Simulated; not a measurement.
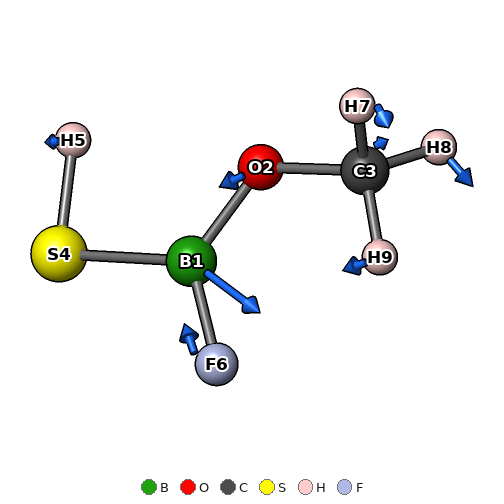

The arrows show one normal mode. Harmonic vibrations computed with RKS PBE0-D4/def2-TZVP at a stationary point of the same level.

### Estimate its harmonic wavenumber.

1246 cm⁻¹; it is mode 13 of 21 counted from the lowest.

A run of the PBE0-D4/def2-TZVP vibrational analysis behind this (9 atoms in its input) took 1.7 min (wall time) on 4 threads of Arm Neoverse V1. The host was shared with other jobs. The program was a development build.
